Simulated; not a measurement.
# Structure: BiBr₃ bilayer

BiBr₃ bilayer; a = 7.158 Å in the plane. The picture shows the structure after relaxing cell and atoms with PBE with D3(BJ) dispersion.

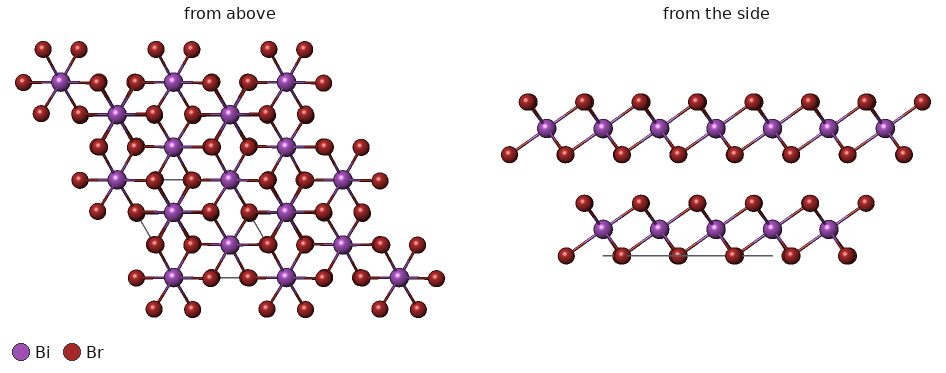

Two layers lie on one another. The gap between them, from the highest nuclei of one to the lowest of the next, measures 3.08 Å, and no bonds cross it. The closest atoms on its two sides are 3.89 Å apart. Each Bi has six Br neighbours, 2.89 Å away, at the corners of an octahedron. Seen from above, the upper and lower neighbours of Bi show at different places, turned by about 60°, which tells the octahedron from a prism.

Run time: 5 min on 4 threads of Arm Neoverse V1, shared host (cell relaxation, PBE-D3(BJ), BiBr3, 16 atoms, k-mesh 6×6×1, cutoff 420 eV).
